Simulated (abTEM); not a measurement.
# YPd₃ along [110]: contrast against defocus

YPd₃, cubic, space group Pm3̄m (No. 221), with a = 4.125 Å. Simulated picture (abTEM, multislice) for a parallel beam of 300 keV electrons through 18 Å of crystal, with a spherical aberration of −15 µm and a 35 mrad aperture. Underfocus counts as positive. On the right, the intensity at the marked columns in five pictures at separate settings of the focus.

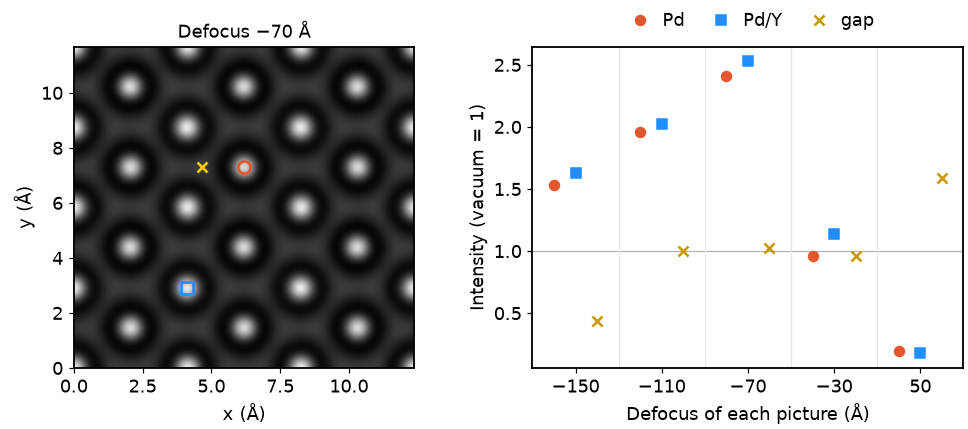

The Pd/Y column is dark at a defocus of 50 Å (0.18 of the vacuum level) and bright at −70 Å (2.53). So a spot's brightness alone doesn't tell whether an atom sits there. In the picture shown, the darkest of these places is the gap between the columns (1.02) and the brightest the Pd/Y column (2.53). The structure is taken as given: this run doesn't tell whether it is the form that the compound takes at room conditions.

Run time: 8.8 s on 1 thread of Arm Neoverse N1, shared host (abTEM, HRTEM image, YPd3).
